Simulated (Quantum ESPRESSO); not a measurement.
# The band structure of MoS₂

A single layer of MoS₂ with a hexagonal cell, 3.1 Å from its lowest to its highest nuclei, a = 3.185 Å in the plane. The plot shows bands calculated in Quantum ESPRESSO with the PBE functional (a plane-wave cutoff of 980 eV). Dots are the computed points. Zero is the top of the valence band.

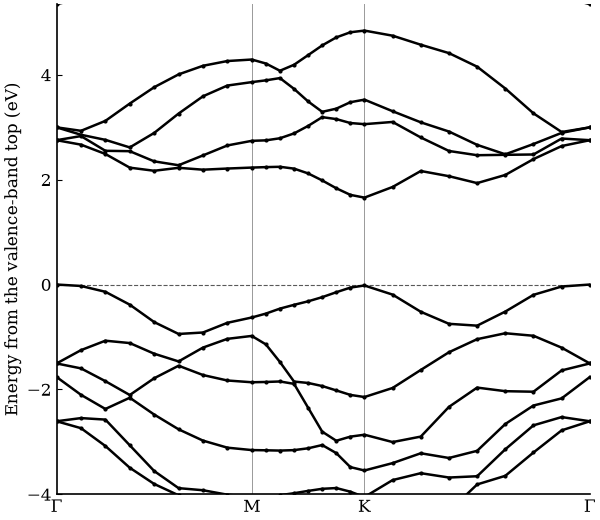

On the lines shown, the highest filled state is at Γ, the lowest empty one at K. That makes an indirect gap of 1.66 eV. Vertical transitions start at 1.68 eV, at K. Gaps from PBE tend to fall short of measured ones, often by a third or more. Spin–orbit coupling isn't included.

| point | highest filled (eV) | lowest empty (eV) | difference (eV) |
| --- | --- | --- | --- |
| Γ | 0.00 | 2.75 | 2.75 |
| M | −0.63 | 2.23 | 2.86 |
| K | −0.02 | 1.66 | 1.68 |

Measured cost of this study's runs, whether or not they are used above (Quantum ESPRESSO's pw.x, PBE, MoS2, 3 atoms, cutoff 72 Ry), all on 4 MPI ranks of Arm Neoverse V1, shared host:

| run | k-mesh | wall time |
| --- | --- | --- |
| SCF | 12×12×1 | 21 s |
| bands at fixed density | – | 9.7 s |

Each time is that of one step. Some steps read the files of earlier runs, which need not all be listed here.

[This study's Quantum ESPRESSO runs used version 7.5.]
